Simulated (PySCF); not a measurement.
# Run report: Xe⁺, atomic calculation

Xe⁺, configuration 1s2 2s2 2p6 3s2 3p6 3d10 4s2 4p6 4d10 5s2 5p4 6s1, multiplicity 4. Computed at this level: unrestricted wB97X, aug-cc-pVQZ-DK3, spin-free X2C-1e, Gaussian nucleus (PySCF).

### Key numbers

```tsv
quantity	value
outcome	converged
total energy	−7445.5634 hartree
⟨S²⟩	3.752
⟨L²⟩	2.26
SCF iterations	10
hardware	1 CPU thread, shared host
CPU time	23 s (integrals apart)
```

### Notes

This is not the ground configuration of the species.

### The input
```python
from pyscf import gto, scf, dft, mp, cc
import basis_set_exchange as bse
mol = gto.M(atom="Xe 0 0 0", charge=1, spin=3, symmetry="D2h",
            basis=gto.basis.parse(bse.get_basis("aug-cc-pVQZ-DK3", elements=["Xe"], fmt="nwchem", header=False)),
            nucmod="G")
mf = dft.UKS(mol, xc="WB97X").sfx2c1e()
mf.irrep_nelec = {'Ag': (10, 9), 'B1g': (2, 2), 'B2g': (2, 2), 'B3g': (2, 2), 'B1u': (4, 3), 'B2u': (4, 4), 'B3u': (4, 3)}
mf.kernel()
```

The script is an equivalent of what the driver set up; the driver started from orbitals of its own, so the log can be shorter than this script's would be, and it computed the properties (radii, ⟨L²⟩, response) afterwards. It held the occupations shell by shell, which the script's counts by irreducible representation don't always enforce.

The run was one of a batch that the task file lists, launched with:
```bash
OMP_NUM_THREADS=1 python <driver script> TASK.json OUT
```

### The program's output (extracts)
```
damping factor = 0
level_shift factor = 0
DIIS = <class 'pyscf.scf.diis.CDIIS'>
diis_start_cycle = 1
diis_space = 10
diis_damp = 0
SCF conv_tol = 1e-09
SCF conv_tol_grad = None
number electrons alpha = 28  beta = 25
XC functionals = WB97X
    J.-D. Chai and M. Head-Gordon.,  J. Chem. Phys. 128, 084106 (2008)
cycle= 1 E= -7445.56251917604  delta_E= -0.00976  |g|= 0.0209  |ddm|= 1.42
cycle= 2 E= -7445.56287708398  delta_E= -0.000358  |g|= 0.00773  |ddm|= 0.0989
cycle= 3 E= -7445.56301071414  delta_E= -0.000134  |g|= 0.00458  |ddm|= 0.0633
cycle= 4 E= -7445.56309777441  delta_E= -8.71e-05  |g|= 0.00307  |ddm|= 0.0292
cycle= 5 E= -7445.56322434927  delta_E= -0.000127  |g|= 0.00244  |ddm|= 0.0407
cycle= 6 E= -7445.56342984257  delta_E= -0.000205  |g|= 0.000851  |ddm|= 0.111
cycle= 7 E= -7445.56344411259  delta_E= -1.43e-05  |g|= 0.000299  |ddm|= 0.0295
cycle= 8 E= -7445.56344630561  delta_E= -2.19e-06  |g|= 7.12e-05  |ddm|= 0.0148
cycle= 9 E= -7445.56344633852  delta_E= -3.29e-08  |g|= 1.07e-05  |ddm|= 0.00257
cycle= 10 E= -7445.56344633889  delta_E= -3.6e-10  |g|= 1.44e-06  |ddm|= 0.000232
converged SCF energy = -7445.56344633889  <S^2> = 3.7520582  2S+1 = 4.0010289
```

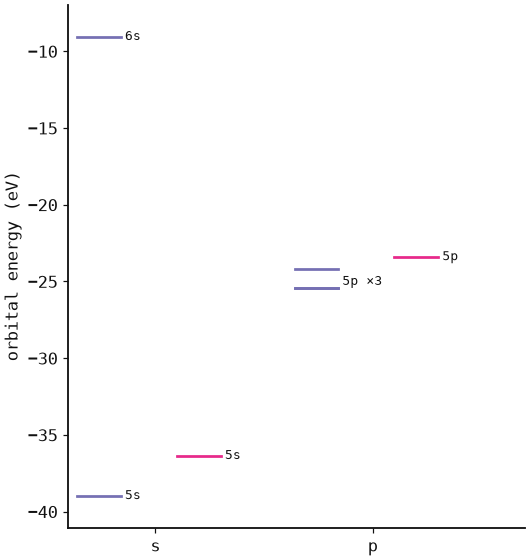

**Figure 1.** Orbital energies of the mean field, from the top down to −39.0 eV, by angular momentum, α spin at the left of each column and β at the right; ×n counts the orbitals under one label. Empty levels that the record names by l alone aren't drawn. The highest filled orbital is 6s α at −9.05 eV, the lowest empty one p β at −16.2 eV.
